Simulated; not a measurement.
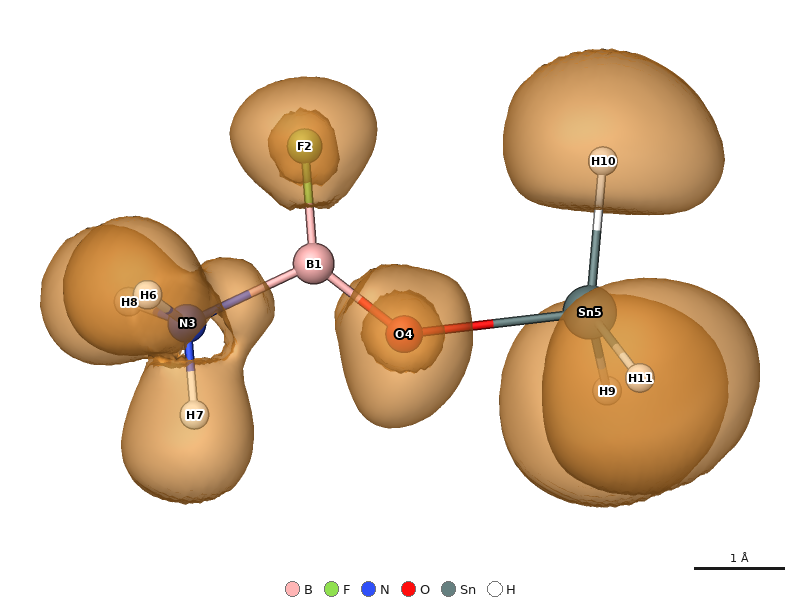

BFH6NOSn (SMILES [NH3+]B(F)[O][SnH3]) (charge +1). Isosurface of the ELF at 0.75 (orange), seen across its widest extent. Core shells and regions of very low density are left out.

Geometry: B3LYP-D3(BJ)/def2-SVP; core potentials replace the inner electrons of Sn.

All numbers below come from an electronic-structure code, isolated molecule in a Gaussian basis; Kohn-Sham density functional theory, functional PBE0.

The calculation's input:

```
crystal:
  periodic: [false, false, false]
  atoms:
    - {symbol: B, position_ang: [0.941964, -0.498056, 1.641662]}
    - {symbol: F, position_ang: [1.894816, 0.254507, 2.158254]}
    - {symbol: "N", position_ang: [-0.373969, 0.347665, 1.386337]}
    - {symbol: O, position_ang: [0.906255, -1.746776, 1.325830]}
    - {symbol: Sn, position_ang: [2.265589, -3.359868, 1.410920]}
    - {symbol: H, position_ang: [-0.733614, 0.761018, 2.258653]}
    - {symbol: H, position_ang: [-1.111257, -0.242523, 0.980685]}
    - {symbol: H, position_ang: [-0.200051, 1.135159, 0.745466]}
    - {symbol: H, position_ang: [2.329652, -3.759866, -0.240745]}
    - {symbol: H, position_ang: [3.648644, -2.622379, 2.077700]}
    - {symbol: H, position_ang: [1.391485, -4.409551, 2.423937]}
basis:
  gaussian:
    orbitals: def2-SVPD
total_charge: 1
hamiltonian:
  xc: {name: PBE0}
output: {forces: true, orbitals: {seedname: orbitals}}
```

Run with:

```sh
dft run input.yaml --threads 2 --pin off --max-ram 4350MiB --events-out events.jsonl --progress --plain --runs-dir runs
```

Where are the electrons localised?

The ELF exceeds this value in three regions around hydrogen nuclei, one region on F in which the atom's valence shell and bonds are merged, one region on O in which the atom's valence shell and bonds are merged and one joined region spread over several atoms (H, N), in which their bonds and any lone pairs are merged.

Values along some short contacts:
B–O (1.29 Å): the ELF peaks at about 0.90 between the atoms (a short, strongly polar bond). B–F (1.32 Å): the ELF peaks at about 0.85 between the atoms, as expected for a shared but strongly polarised pair.

Cost: the run behind this (11 atoms in its input) needed 6.6 s on 2 threads of Arm Neoverse V1. The host was shared with other jobs. The program was a development build.
